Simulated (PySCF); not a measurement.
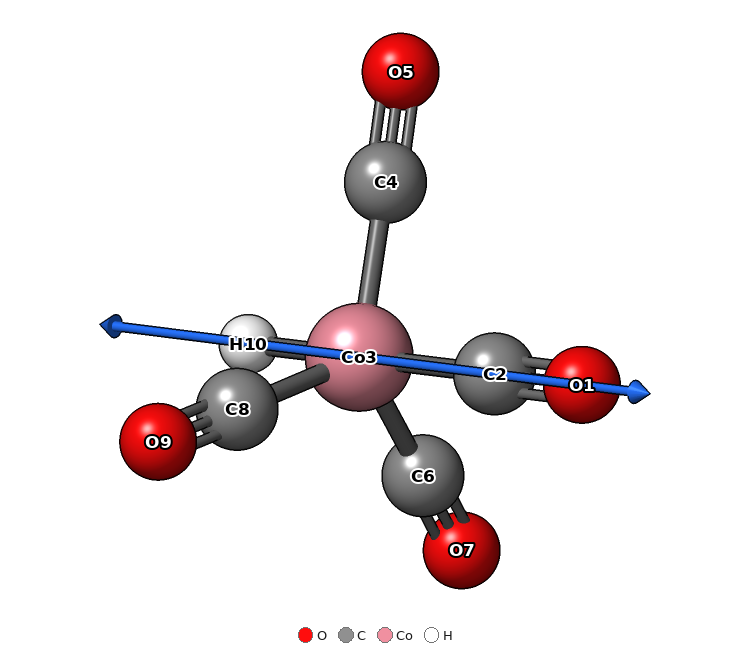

The double arrow shows the direction of the transition dipole to excited singlet state 6 (its length means nothing). The species is neutral and a spin singlet. Computed geometry: GFN2-xTB optimisation. No frequency run is at hand to confirm it as a minimum. Level of theory: TDDFT CAM-B3LYP/def2-SVPD, vertical, gas phase, core orbitals frozen in the response (PySCF 2.14.0).

**How is the transition polarised?**

Nearly parallel to the O1–C2 bond.

**Give its energy, strength and character.**

4.95 eV (251 nm), oscillator strength 0.031, of mixed character, with the largest part HOMO−1 → LUMO (weight 0.46); transition dipole 1.28 D.

The geometry is semi-empirical. Around Co such bond lengths and angles can be off by a tenth of an ångström or more and by several degrees, and values that hang on the shape move with them.

Timing: the TDDFT CAM-B3LYP/def2-SVPD run behind this (10 atoms in its input) took 1.7 min of wall time on one thread (processor not recorded).
